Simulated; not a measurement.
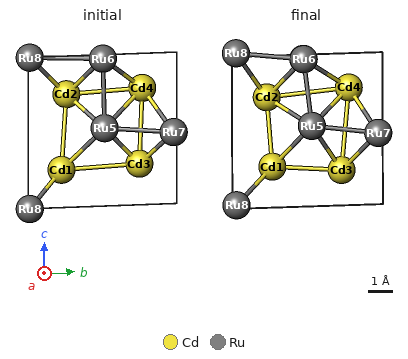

The structure of solid CdRu (a generated structure, set up in P1) (coarse preliminary run) before (left) and after (right) a relaxation, at one scale.

A ball-and-stick model of the cell of the calculation, seen along the a axis.

Method: DFT PBE, scalar-relativistic, plane waves, PAW. (plane-wave cutoff 420 eV; k-point mesh 6 × 4 × 4; occupations gaussian; smearing width 0.2 eV; no spin polarisation; cell and atoms relaxed; force threshold 0.025 eV/Å; at most 60 steps)

> Summarise the run.

The run was cut off at its time limit before the relaxation converged, so the last structure is only a point on the way. The energy falls by 359 meV per atom in 2 geometry steps. The largest force component goes from 3.9 to 0.55 eV/Å. The pressure goes from 13.25 to 1.14 GPa. Cd1 moves most relative to the cell: 0.38 Å along [−3 2 1]. By element the largest moves are Cd 0.38 Å, Ru 0.26 Å. Cell: a 3.253 → 3.249 Å (−0.1 %), b 6.312 → 6.391 Å (+1.2 %), c 6.423 → 6.451 Å (+0.4 %), α 87.9° → 88.4°, β 89.8° → 90.3°, γ 90.6° → 90.1°. Volume +1.6 %. Near-neighbour distances that change, for instance: Cd1–Cd3 3.001 → 3.469 Å, Cd1–Ru5 3.352 → 2.965 Å, Cd1–Cd3 (another image) 3.320 → 2.939 Å, Cd3–Ru7 2.386 → 2.710 Å. The space group stays P1 (No. 1).

The PBE cell relaxation behind this (8 atoms in its input) was stopped at its time limit after 5.3 min of wall time on one thread of AMD EPYC 7R43 (Zen 3), with a peak memory of 0.72 GiB. Launch command: `dft run input.yaml --threads 1 --pin off --max-ram 2048MiB --backend cpu --events-out ev --progress --plain --runs-dir out`. The host was shared, and the program was a development build.
